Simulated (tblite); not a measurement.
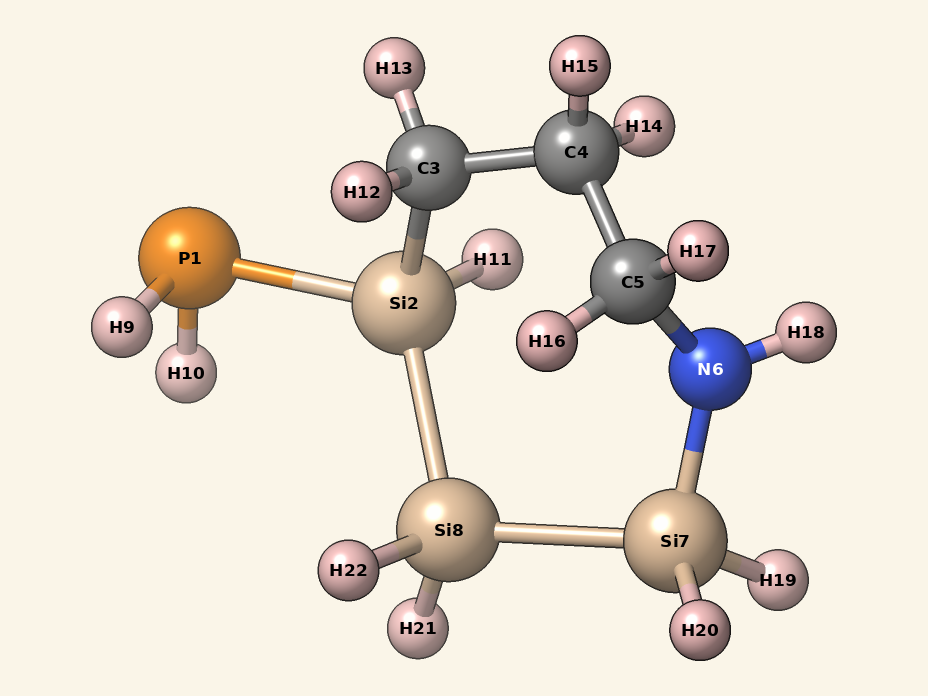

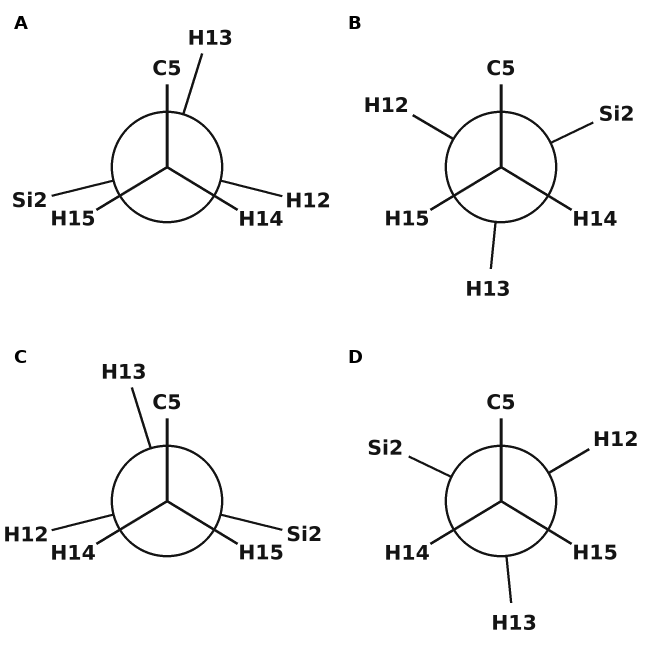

Distant atoms are faded towards the background colour. Bonds that would overlap in a projection are set slightly apart. The computed structure is the end point of a GFN2-xTB optimisation. A GFN2-xTB frequency run at this geometry shows a minimum.

Question: Which Newman projection shows the view along C4–C3, with C4 in front?

Answer: D. The torsion angle C5–C4–C3–Si2 is −64°, synclinal (gauche).

Cost: the GFN2-xTB harmonic vibrations run behind this (22 atoms in its input) needed 2.7 s on one thread of Arm Neoverse N1, with a peak memory of 0.18 GiB. The host was shared with other jobs, which can slow a run.
